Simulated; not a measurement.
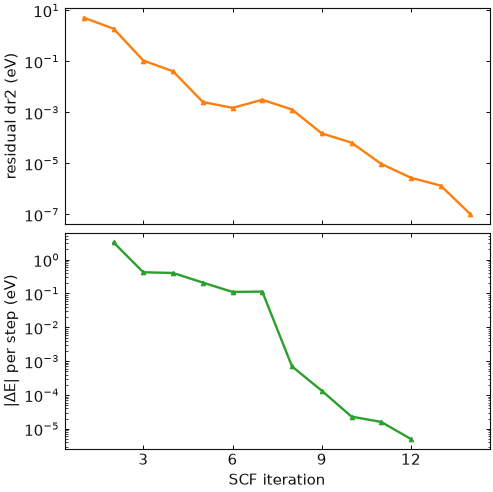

The plot shows the SCF iterations of a calculation: density residual dr2, step-to-step change of the Harris–Foulkes energy. Energy differences below 3 × 10⁻⁶ eV aren't drawn. dr2 is the charge part; the magnetisation has a residual of its own.

Program: an electronic-structure code.

```
crystal:
  lattice:
    - [4.0280858158, 0.0, 0.0]
    - [-2.0140429079, 3.4884246451, 0.0]
    - [0.0, 0.0, 7.0197036605]
  atoms:
    - { symbol: Mo, position: [0.0, 0.0, 0.0], spin: 2.0 }
    - { symbol: Mo, position: [0.0, 0.0, 0.5], spin: 2.0 }
    - { symbol: S, position: [0.3333333333, 0.6666666667, 0.25] }
    - { symbol: S, position: [0.6666666667, 0.3333333333, 0.75] }
basis:
  ecutwfc: 500
kpoints:
  mp_grid: { grid: [12, 12, 6] }
hamiltonian:
  xc: r2scan
  hubbard: { sites: [{ species: Mo, l: d, u_eff: 4.38 }] }
scf:
  occupations: { method: gaussian, width: 0.1 }
output:
  forces: true
  stress: true
  eigenvalues: true
  populations: true
  write_density: true
  write_potential: true
  elf: true
  volumetric_format: npy
magnetization:
  spin_polarized: true
```

Run as:
```bash
dft run input.yaml --threads 1 --pin off --max-ram 2560MiB --backend cpu --events-out ev --progress --plain --runs-dir out
```

### Did the calculation converge?

It was still iterating, at step 14, when the time limit ended it. The residual is still falling at the last step (down to 10⁻⁷). The program keeps the magnetisation out of the quasi-Newton mixer until iteration 5 and then restarts the mixer with it.

### Read the residual at the first and at the last step drawn.

It starts near 5 and ends near 10⁻⁷ eV.

Timing: the r2SCAN+U single point behind this (4 atoms in its input) was stopped at its time limit after 99 s of wall time on one thread of Intel Xeon at 2.5 GHz (Skylake/Cascade Lake), with a peak memory of 0.91 GiB. The host was shared with other jobs. The program was a development build.
